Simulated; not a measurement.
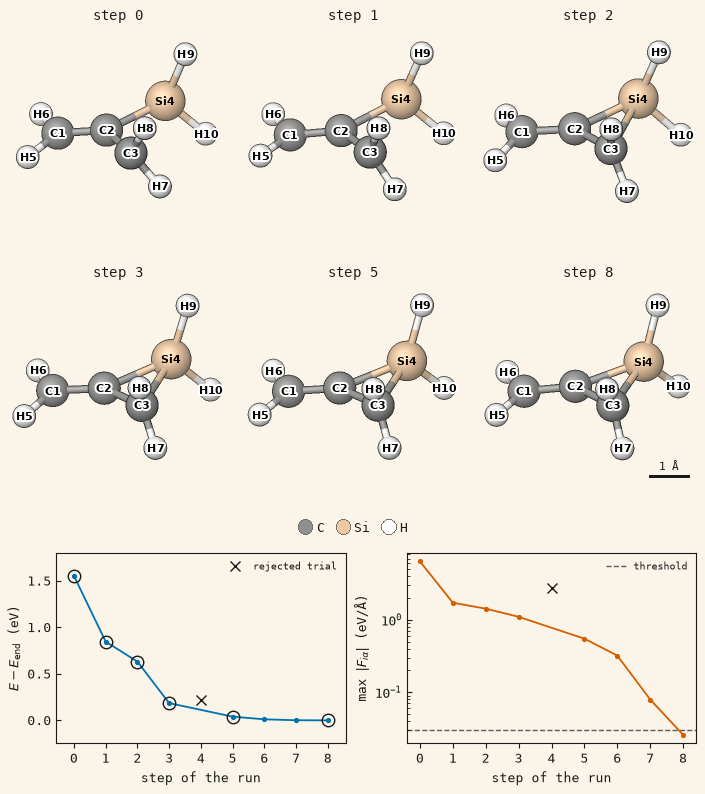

Frames of a relaxation of C₃H₆Si (coarse preliminary run), marked on the history of the run. A ball-and-stick model, seen from a free direction.

The start comes from a force field.

Computed with RKS PBE-D4/def2-SVP.

The input:
```yaml
crystal:
  periodic: [false, false, false]
  atoms:
    - {symbol: C, position_ang: [-1.536000, 0.314000, -0.599700]}
    - {symbol: C, position_ang: [-0.373900, 0.071500, -0.149400]}
    - {symbol: C, position_ang: [0.592200, -0.757800, -0.709500]}
    - {symbol: Si, position_ang: [0.634000, 0.524400, 1.216800]}
    - {symbol: H, position_ang: [-1.931900, -0.084100, -1.561400]}
    - {symbol: H, position_ang: [-2.266300, 1.040200, -0.092300]}
    - {symbol: H, position_ang: [1.521200, -0.286800, -1.136900]}
    - {symbol: H, position_ang: [0.846500, -1.697600, -0.223600]}
    - {symbol: H, position_ang: [0.839800, -0.534600, 2.257700]}
    - {symbol: H, position_ang: [1.757500, 1.359600, 1.001300]}
basis:
  gaussian: {orbitals: def2-SVP}
hamiltonian: {xc: pbe, dispersion: d4}
relax: {f_tol: 0.03, max_steps: 200}
```

Launched with:
```bash
dft run in.yaml --threads 2 --pin off --events-out ev --progress --plain --max-ram 4352MiB
```

Question: Describe the path.

Answer: The largest move after the best rigid fit is that of Si4, 0.36 Å. Largest moves by element: Si 0.36 Å, C 0.33 Å, H 0.26 Å. Near-neighbour distances that change, for instance: C3–Si4 2.314 → 1.899 Å, C2–C3 1.391 → 1.510 Å, C2–Si4 1.757 → 1.846 Å, Si4–H10 1.416 → 1.496 Å. New bonds form: C3–Si4 (2.31 → 1.90 Å). Bond angles that change, for instance: C3–C2–Si4 93.9° → 68.1°, C1–C2–Si4 138.7° → 153.8°, C1–C2–C3 127.4° → 138.1°. The energy falls by 1.553 eV in 7 accepted moves (8 points after the start). Largest force component: 6.4 eV/Å at the start, 0.026 eV/Å at the end. The line search rejected the trial step at point 4 of the run, counted from 0. The run took 12 s on 2 threads of Arm Neoverse V2, on a shared host. From step 0 to 1: C3 moves most (0.11 Å), energy −0.707 eV. From step 1 to 2: C3 moves most (0.18 Å), energy −0.215 eV. From step 2 to 3: Si4 moves most (0.20 Å), energy −0.446 eV. From step 3 to 5: Si4 moves most (0.09 Å), energy −0.146 eV. From step 5 to 8: Si4 moves most (0.07 Å), energy −0.040 eV.
